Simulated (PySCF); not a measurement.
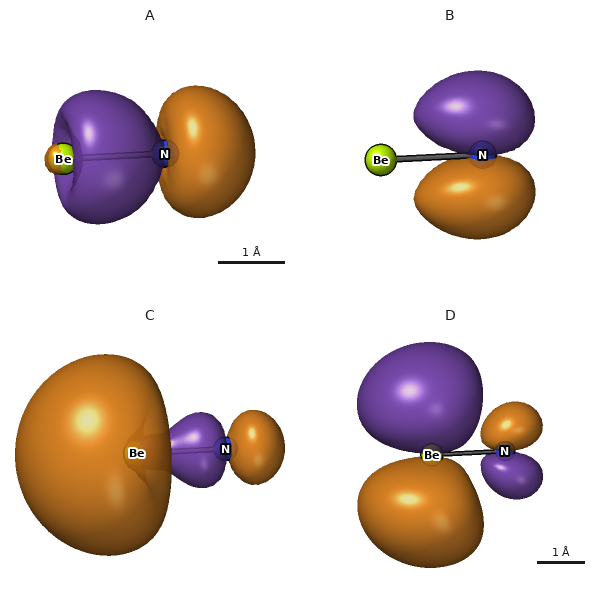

The picture shows: BeN (quartet). Four frontier α-spin orbitals, each drawn at the value that holds 80 % of its norm (orange and purple are the two phases), in no order; of a degenerate pair one member is drawn.

Theory: PBE0/6-31G(d,p), non-relativistic, at a bond length of 1.609 Å (PySCF).

> Label each orbital by symmetry, say whether it is occupied, and order them by energy.

Orbital B: π, occupied in this spin, −9.33 eV; mainly on N (90 %).
Orbital A: σ, occupied in this spin, −9.29 eV; mainly on N (75 %).
Orbital C: σ, occupied in this spin, −6.04 eV; mainly on Be (95 %).
Orbital D: π, empty in this spin, −0.48 eV; mainly on Be (95 %).
